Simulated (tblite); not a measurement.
# Single-point calculation, with input and output: AlGa3N4

System: AlGa3N4 (8 atoms in the cell).
Method: GFN1-xTB tight binding on a periodic cluster of cells at the zone centre (tblite 0.8.0).

The structure was built on a prototype by a generator; it need not be a known phase. The run did not end well. The geometry comes from this level: r2SCAN.

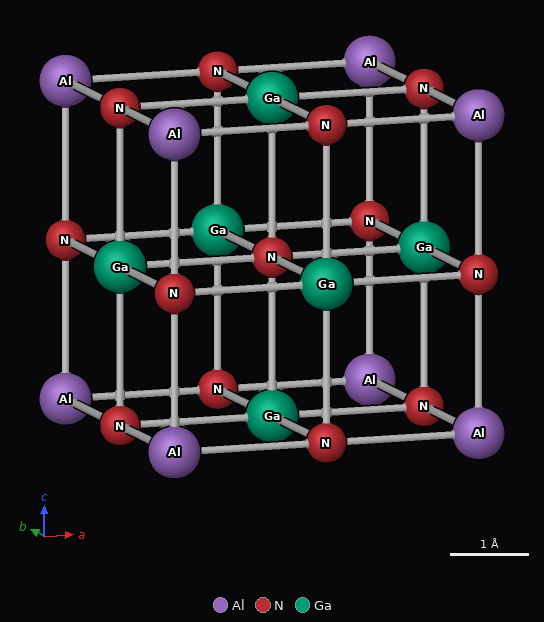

Figure 1. The structure (ball-and-stick view of the cell of the calculation, seen at an oblique angle). An atom can appear more than once, as a periodic image. Near neighbours in the periodic cell (some may lie outside the picture): Al has 6 N at 2.09 Å; N has 6 Ga at 2.09 Å; Ga has 6 N at 2.09 Å; N has 2 Al at 2.09 Å and 4 Ga at 2.09 Å.

### Input
```python
import json
from ase import Atoms
from ase.build import make_supercell
from ase.units import Bohr, GPa, Hartree
from tblite.interface import Calculator

atoms = Atoms(['Al', 'N', 'Ga', 'N', 'Ga', 'N', 'Ga', 'N'],
              cell=[[4.1771646, 0.0, 0.0], [0.0, 4.1771646, 0.0], [0.0, 0.0, 4.1771646]],
              scaled_positions=[[0.0, 0.0, 0.0], [0.5, 0.5, 0.5], [0.5, 0.5, 0.0], [0.0, 0.0, 0.5], [0.5, 0.0, 0.5], [0.0, 0.5, 0.0], [0.0, 0.5, 0.5], [0.5, 0.0, 0.0]],
              pbc=True)
cluster = make_supercell(atoms, [[2, 0, 0], [0, 2, 0], [0, 0, 2]])
calc = Calculator('GFN1-xTB', cluster.numbers, cluster.positions / Bohr, lattice=cluster.cell[:] / Bohr, periodic=cluster.pbc)
calc.set('temperature', 0.02 / Hartree)
calc.set('max-iter', 150)
res = calc.singlepoint()
levels = res.get('orbital-energies') * Hartree
nv = round(res.get('orbital-occupations').sum() / 2)
cells = len(cluster) // len(atoms)
out = {'energy_per_cell': res.get('energy') * Hartree / cells, 'homo': levels[nv - 1], 'lumo': levels[nv],
       'stress': (-res.get('virial') * Hartree / cluster.get_volume() / GPa).tolist(), 'charges': res.get('charges')[:len(atoms)].tolist(), 'electrons': 2 * nv / cells}
json.dump(out, open('results.json', 'w'))
for key, value in out.items():
    print(key, value)
```

Command:
```bash
python run.py
```

### Log
```
------------------------------------------------------------
  cycle        total energy    energy error   density error
------------------------------------------------------------
      1    -0.2205945160937   0.0000000E+00   0.0000000E+00
------------------------------------------------------------

tblite.exceptions.TBLiteRuntimeError: (sygvd) failed to solve eigenvalue problem. info=359
```

### What the run reported

```tsv
quantity	value
outcome	ended with an error
space group (tolerance 0.01 Å)	Pm-3m (221)
hardware	1 thread of Arm Neoverse V2, 24 GiB of memory available, shared host
wall time	1.8 s
peak memory	0.11 GiB
```

The run ended with an error.
